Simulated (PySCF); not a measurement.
# C₄H₁₀FNSi: what the fields show

```xyz
17

F    -0.7142   -1.3859    1.7201
C    -1.2655   -0.5108    0.8032
C    -0.7523    0.9124    1.0555
C    -0.0689    1.2896   -0.2694
N     0.3500    0.0326   -0.8475
Si    1.9757   -0.5292   -0.7101
C    -0.7662   -0.8511   -0.6103
H    -2.3490   -0.6193    0.9107
H    -1.5496    1.6006    1.3269
H    -0.0227    0.8792    1.8644
H    -0.7977    1.7637   -0.9403
H     0.7733    1.9640   -0.1352
H     2.0237   -1.6952   -1.5898
H     2.4348   -0.9045    0.6348
H     2.7685    0.5991   -1.1973
H    -1.5649   -0.6358   -1.3322
H    -0.4820   -1.8976   -0.6933
```

Geometry: GFN2-xTB.

The calculation used PySCF 2.14.0, B3LYP/def2-SVPD, SCF density, gas phase.

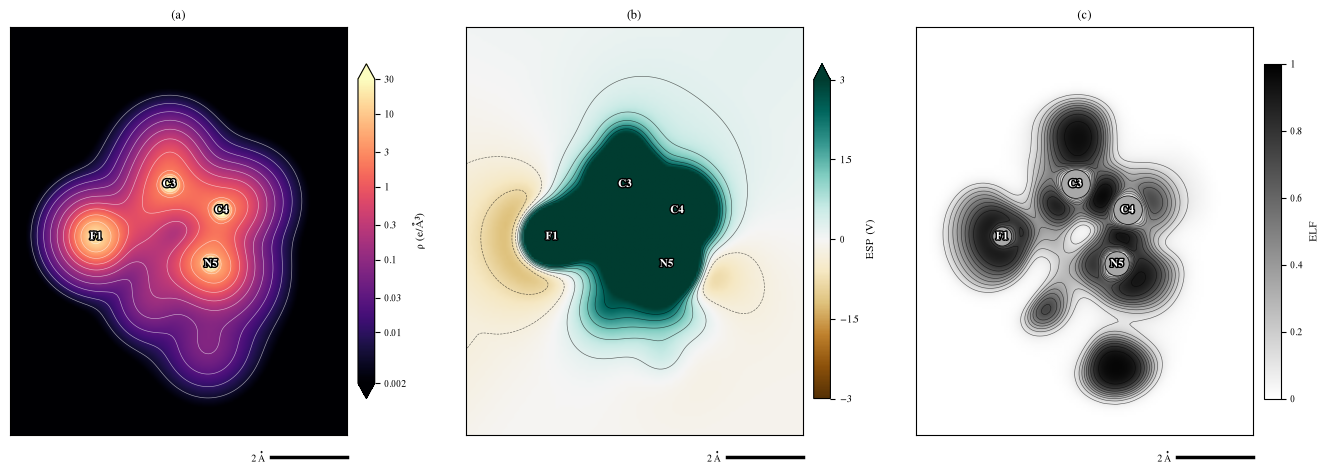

Figure 1. (a) total electron density; (b) molecular electrostatic potential; (c) ELF on the plane of atoms C3, C4 and N5. Grey discs cover the atomic cores in the ELF map.

Describe what can be read from this map.

Atoms in the plane: F, C and N. C–N (1.45 Å): the density is about 2 e/Å³ at the midpoint; the ELF peaks at about 0.95 between the atoms; localised, covalent bonding. C–C (1.54 Å): the density is about 1.6 e/Å³ at the midpoint; the ELF peaks at about 0.95 between the atoms: a shared electron pair. The ELF also peaks beside F1, away from the bonds: lone-pair regions. In this plane, outside the dense part of the molecule, the potential is most negative (−1.2 V) near F1.

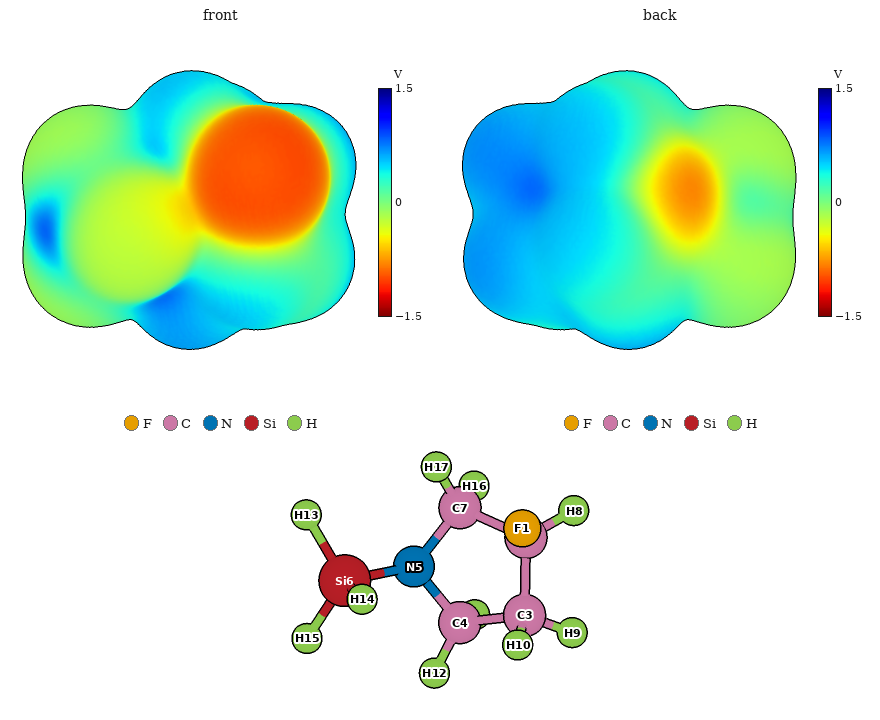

Figure 2. The molecular electrostatic potential painted on the density surface at 0.001 e/bohr³, seen from the front and from behind; red is negative and blue positive. The bare structure is drawn below in the same view.

Which sites attract a positive test charge, and which a negative one?

A positive charge is drawn to the negative regions and a negative charge to the positive ones. The most negative region (about −1.0 V) lies over F1, the most positive (about +0.8 V) over C2, C3, Si6 and H8.

The TDDFT B3LYP/def2-SVPD run behind this (17 atoms in its input) took 50 s on one thread of Arm Neoverse V2, with a peak memory of 0.85 GiB. The host was shared, so the time is rough.
